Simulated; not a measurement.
# A ladder of methods for CHF2 (difluoromethyl radical)

CHF2 has 4 atoms, charge 0, and is taken as a doublet. As SMILES, `F[CH]F`. The shape is that of a PBE0-D4/def2-TZVP optimisation.

```xyz
4

F    -1.2082    0.2646   -0.1417
C     0.0386    0.0634    0.2444
F     0.4331   -1.1668   -0.0296
H     0.7365    0.8387   -0.0731
```

Each level gives the energy change with the C2–F3 bond stretched from 1.321 to 3.302 Å (eV). The values are calculated.

| level | kind | program | value (eV) | less FCI/STO-3G | CPU time (all runs) |
| --- | --- | --- | --- | --- | --- |
| UHF/STO-3G | Hartree–Fock | unnamed code | 3.18 | -0.87 | 0.56 s |
| RPA@PBE/STO-3G | RPA | unnamed code | 3.50 | -0.55 | 12 s |
| UMP2/STO-3G | perturbation theory | unnamed code | 3.95 | -0.10 | 0.94 s |
| FCI/STO-3G | exact in the basis | unnamed code | 4.05 | 0.00 | 12 s |

FCI/STO-3G is exact within its basis and frozen core, so for wave-function methods in that basis the difference is their error. The first shape isn't each level's own minimum. The values span 3.18 to 4.05 eV. Spin contamination of the reference (⟨S²⟩ at least 0.1 too high) touches UHF/STO-3G, RPA@PBE/STO-3G, UMP2/STO-3G. All rows use very small basis sets, so none should be taken for the real molecule's value. CPU times are rough (shared hosts).

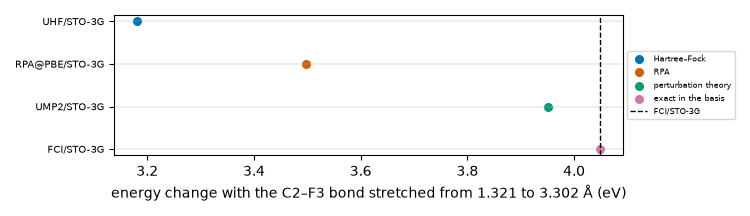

The values of the table, level by level.
